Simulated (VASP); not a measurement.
# Driving VASP from ASE on V

Do ASE scripts that read V from different structure formats give one answer, and do several routes find one equilibrium volume? All runs use LDA. Left out of this account: 1 further run (fields: a reference on another mesh). The start is a cell from a database of measured crystal structures.

Method: LDA, spin-polarised from a ferromagnetic start (one magnetic atom a cell); plane waves and PAW (V_sv), in the first sound run; inputs show where later runs differ, in VASP 6.6.1.

### Step 1. The structure

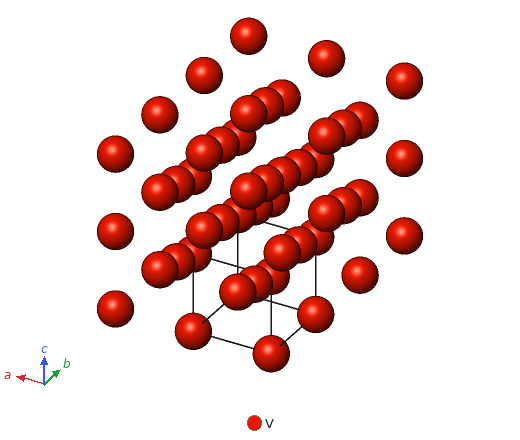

The starting structure, seen from a free direction (vanadium red). 2×3×2 cells are drawn. This picture shows the conventional cell, with its axes. Some periodic images of atoms are drawn too.

Structure file:

```xyz
1
Lattice="-1.5144 1.5144 1.5144 1.5144 -1.5144 1.5144 1.5144 1.5144 -1.5144" Properties=species:S:1:pos:R:3 pbc="T T T"
V     0.0000    0.0000    0.0000
```

### Step 2. A single point (LDA, through ASE)

A single point through ASE, with the structure read from a POSCAR.

File run.py:

```python
import numpy as np
from ase.calculators.vasp import Vasp
from ase.io import read
from ase.dft.bandgap import bandgap

atoms = read('structure.vasp')

calc = Vasp(
    xc='lda',
    pp='LDA',
    prec='Accurate',
    encut=400,
    ediff=1e-06,
    nelm=100,
    ismear=-1,
    sigma=0.05,
    lreal=False,
    algo='Normal',
    nbands=15,
    ispin=2,
    lasph=True,
    lmaxmix=4,
    lorbit=11,
    lwave=False,
    lcharg=False,
    kpar=2,
    isif=2,
    pp_version='64',
    setups={'V': '_sv'},
    kpts=(18, 18, 18),
    gamma=True,
    txt='vasp.out',
    magmom=[2.0],
)
atoms.calc = calc

print("energy (eV):", round(atoms.get_potential_energy(), 6))
print("Fermi level (eV):", round(calc.get_fermi_level(), 4))
print("forces (eV/A):")
print(np.round(atoms.get_forces(), 4))
print("stress (GPa, Voigt, tension positive):", np.round(atoms.get_stress() * 160.21766, 3))
print("magnetic moment (muB):", round(atoms.get_magnetic_moment(), 3))
gap, p1, p2 = bandgap(calc, direct=False)
print("gap on the mesh (eV):", round(gap, 4))
```

File structure.vasp:

```
V
1.0
   -1.5143500000      1.5143500000      1.5143500000
    1.5143500000     -1.5143500000      1.5143500000
    1.5143500000      1.5143500000     -1.5143500000
V
1
Direct
    0.0000000000      0.0000000000      0.0000000000
```

Potentials, in the order of the species: V_sv (LDA family, release 64).

Run with:

```console
> export ASE_VASP_COMMAND="mpirun -np 2 vasp_std"
> python run.py
```

Output:

```text
energy (eV): -9.87152
Fermi level (eV): 9.1085
forces (eV/A):
[[ 0. -0.  0.]]
stress (GPa, Voigt, tension positive): [18.879 18.879 18.879 -0.    -0.    -0.   ]
magnetic moment (muB): 0.001
gap on the mesh (eV): 0.0
```

Elapsed: 32 s, on 2 MPI ranks of AMD EPYC 7R43, shared host; peak memory 0.22 GiB; 59 s of CPU time.

The logs omit lines about the potential files and the build; timing stands in the text.

ASE turned this into the INCAR:

```
ENCUT = 400.000000
SIGMA = 0.050000
EDIFF = 1.00e-06
ALGO = Normal
PREC = Accurate
ISIF = 2
ISMEAR = -1
ISPIN = 2
KPAR = 2
LMAXMIX = 4
LORBIT = 11
NBANDS = 15
NELM = 100
MAGMOM = 1*2.0000
LASPH = .TRUE.
LCHARG = .FALSE.
LWAVE = .FALSE.
LREAL = .FALSE.
```

The KPOINTS that ASE wrote:

```
KPOINTS created by Atomic Simulation Environment
0
Gamma
18 18 18
0 0 0
```

VASP's own log, vasp.out:

```text
[banner, memory and clock lines left out]
running    2 mpi-ranks, on    1 nodes
 distrk:  each k-point on    1 cores,    2 groups
 distr:  one band on    1 cores,    1 groups

 POSCAR found type information on POSCAR V
 POSCAR found :  1 types and       1 ions
 LDA part: xc-table for (Slater(with rela. corr.)+CA(PZ))
 , standard interpolation
 POSCAR, INCAR and KPOINTS ok, starting setup
 FFT: planning ... GRIDC
 FFT: planning ... GRID_SOFT
 FFT: planning ... GRID
 WAVECAR not read
 entering main loop
       N       E                     dE             d eps       ncg     rms          rms(c)
DAV:   1     0.770048433027E+02    0.77005E+02   -0.56816E+03 11837   0.788E+02
DAV:   2    -0.962981892298E+01   -0.86635E+02   -0.83344E+02 12554   0.250E+02
DAV:   3    -0.108334250139E+02   -0.12036E+01   -0.12020E+01 13198   0.330E+01
DAV:   4    -0.108381183359E+02   -0.46933E-02   -0.46932E-02 13863   0.215E+00
DAV:   5    -0.108381562903E+02   -0.37954E-04   -0.37953E-04 13359   0.181E-01    0.194E+01
DAV:   6    -0.987832112764E+01    0.95984E+00   -0.20200E+00 12015   0.233E+01    0.243E+00
DAV:   7    -0.988274961480E+01   -0.44285E-02   -0.75411E-02 12904   0.270E+00    0.182E+00
DAV:   8    -0.988310355273E+01   -0.35394E-03   -0.56948E-03 12743   0.821E-01    0.812E-01
DAV:   9    -0.987891961772E+01    0.41839E-02   -0.19063E-03 13233   0.562E-01    0.216E-01
DAV:  10    -0.987912610201E+01   -0.20648E-03   -0.50441E-04 13037   0.216E-01    0.431E-02
DAV:  11    -0.987914344013E+01   -0.17338E-04   -0.12156E-05 12715   0.339E-02    0.192E-02
DAV:  12    -0.987914736863E+01   -0.39285E-05   -0.19997E-06 11739   0.165E-02    0.542E-03
DAV:  13    -0.987914762612E+01   -0.25749E-06   -0.96288E-08  6382   0.322E-03
   1 F= -.98791476E+01 E0= -.98715198E+01  d E =-.152556E-01  mag=     0.0002
```

OUTCAR, selected parts (step 2):

```text
ion  position               nearest neighbor table
   1  0.000  0.000  0.000-

  LATTYP: Found a body centered cubic cell.
 ALAT       =     3.0287000000

 Subroutine GETGRP returns: Found 48 space group operations
 (whereof 48 operations were pure point group operations)

The static configuration has the point symmetry O_h .

 Found    195 irreducible k-points:

   k-points           NKPTS =    195   k-points in BZ     NKDIM =    195   number of bands    NBANDS=     15

   dimension x,y,z NGX =    18 NGY =   18 NGZ =   18
   dimension x,y,z NGXF=    36 NGYF=   36 NGZF=   36

   ENCUT  =  400.0 eV  29.40 Ry    5.42 a.u.   4.28  4.28  4.28*2*pi/ulx,y,z

   NELECT =      13.0000    total number of electrons

 k-points in reciprocal lattice and weights: KPOINTS created by Atomic Simulation Env
   0.00000000  0.00000000  0.00000000       0.000
   0.05555556  0.00000000  0.00000000       0.002
   0.11111111  0.00000000  0.00000000       0.002
   0.16666667  0.00000000  0.00000000       0.002
   0.22222222  0.00000000  0.00000000       0.002
   0.27777778  0.00000000  0.00000000       0.002
   0.33333333  0.00000000  0.00000000       0.002
   0.38888889  0.00000000  0.00000000       0.002
   0.44444444  0.00000000  0.00000000       0.002
[...]
0.50000000  0.50000000  0.44444444       0.002
   0.50000000  0.50000000  0.50000000       0.000

 average (electrostatic) potential at core
       1 -70.9901

 E-fermi :   9.1085

 spin component 1
 k-point     1 :       0.0000    0.0000    0.0000
  band No.  band energies     occupation
      1     -53.8778      1.00000
      2     -27.6379      1.00000
      3     -27.6379      1.00000
      4     -27.6379      1.00000
      5       2.6519      1.00000
      6       9.4884      0.00050
      7       9.4884      0.00050
      8       9.4884      0.00050
      9      11.4049      0.00000
     10      11.4049      0.00000
    ...

 k-point     2 :       0.0556    0.0000    0.0000
  band No.  band energies     occupation
      1     -53.8721      1.00000
      2     -27.6638      1.00000
      3     -27.6457      1.00000
      4     -27.6380      1.00000
      5       2.7738      1.00000
      6       9.4375      0.00139
      7       9.4786      0.00061
      8       9.5749      0.00009
      9      11.3462      0.00000
     10      11.4083      0.00000
    ...

 k-point     3 :       0.1111    0.0000    0.0000
  band No.  band energies     occupation
      1     -53.8560      1.00000
      2     -27.7397      1.00000
      3     -27.6690      1.00000
      4     -27.6380      1.00000
      5       3.1298      1.00000
      6       9.2938      0.02401
      7       9.4326      0.00153
      8       9.8277      0.00000
      9      11.2098      0.00000
     10      11.4200      0.00000
    ...

 k-point     4 :       0.1667    0.0000    0.0000
  band No.  band energies     occupation
    ...
      2     -27.8562      1.00000
      3     -27.7049      1.00000
      4     -27.6393      1.00000
      5       3.6881      1.00000
      6       9.0805      0.63649
      7       9.3177      0.01502
      8      10.2307      0.00000
      9      11.0922      0.00000
     10      11.4436      0.00000
     11      27.3116      0.00000
    ...

 k-point     5 :       0.2222    0.0000    0.0000
  band No.  band energies     occupation
    ...
      2     -27.9956      1.00000
      3     -27.7488      1.00000
      4     -27.6406      1.00000
      5       4.3857      1.00000
      6       8.8301      0.99620
      7       9.1513      0.29811
      8      10.7558      0.00000
      9      11.0702      0.00000
     10      11.4839      0.00000
     11      25.7633      0.00000
    ...

 k-point     6 :       0.2778    0.0000    0.0000
  band No.  band energies     occupation
    ...
      3     -27.7947      1.00000
      4     -27.6416      1.00000
      5       5.1059      1.00000
      6       8.5758      0.99998
      7       9.0590      0.72900
      8      11.1418      0.00000
      9      11.3600      0.00000
     10      11.5409      0.00000
     11      24.0007      0.00000
     12      26.9871      0.00000
    ...

  Total       -1.6368845     -1.6368845     -1.6368845      0.0000000      0.0000000      0.0000000
  in kB     -188.7947161   -188.7947161   -188.7947161      0.0000000      0.0000000      0.0000000
  external PRESSURE =    -188.7947161 kB  Pullay stress =       0.0000000 kB

  energy-cutoff  :      400.00
  volume of cell :       13.89
      direct lattice vectors                 reciprocal lattice vectors
    -1.514350000  1.514350000  1.514350000     0.000000000  0.330174662  0.330174662
     1.514350000 -1.514350000  1.514350000     0.330174662  0.000000000  0.330174662
     1.514350000  1.514350000 -1.514350000     0.330174662  0.330174662  0.000000000

 POSITION                                       TOTAL-FORCE (eV/Angst)
 -----------------------------------------------------------------------------------
      0.00000      0.00000      0.00000         0.000000     -0.000000      0.000000
 -----------------------------------------------------------------------------------
    total drift:                                0.000000     -0.000000      0.000000

  FREE ENERGIE OF THE ION-ELECTRON SYSTEM (eV)
  ---------------------------------------------------
  free  energy   TOTEN  =        -9.8791476261 eV

  energy  without entropy=       -9.8638920728  energy(sigma->0) =       -9.87151985

 total charge
# of ion       s       p       d       tot
------------------------------------------
    1        2.336   6.207   3.083  11.626

 magnetization (x)
# of ion       s       p       d       tot
------------------------------------------
    1        0.000   0.000   0.001   0.001

[... 6 further parts left out ...]
```

The moments of the start collapse, so the state is non-magnetic; other starts or orders were not tried. At this level the cell is under a tension of 18.9 GPa, so at these settings it is away from equilibrium.

This step gave:

```yaml
scf_cycles: 13
electrons: 13
bands: 15
irreducible_k_points: 195
symmetry_operations: 48
free_energy_toten: -9.879 eV
energy_at_zero_smearing: -9.872 eV
fermi_energy: 9.108 eV
pressure: -18.88 GPa
metallic: yes
```

Spin moment in the PAW sphere by atom:

| atom | spin moment in the PAW sphere (μB) |
| --- | --- |
| V1 | 0.0010 |

The pressure is -18.88 GPa and the largest force 0.000 eV/Å, so the cell is not at a minimum at these settings.

(Continued in part 2 of 4.)

[Lines on the potential files, build, host, timing and source positions are cut from VASP's logs without a mark.]

[Logs are printed without paths, hosts, clocks, repeated set-up lines and the standing remarks that a program may print on its own settings, such as how far it seeks lower states.]

[Hosts, paths, dates, database ids (printed as entryN), source tags and the programs' standing remarks are cut or masked in the printed files.]

[A measured line is paired with the nearest computed mode of its activity, which favours agreement.]

[In band tables of VASP the shares of atoms and orbitals are scaled to a sum of 1 inside the atoms' spheres.]
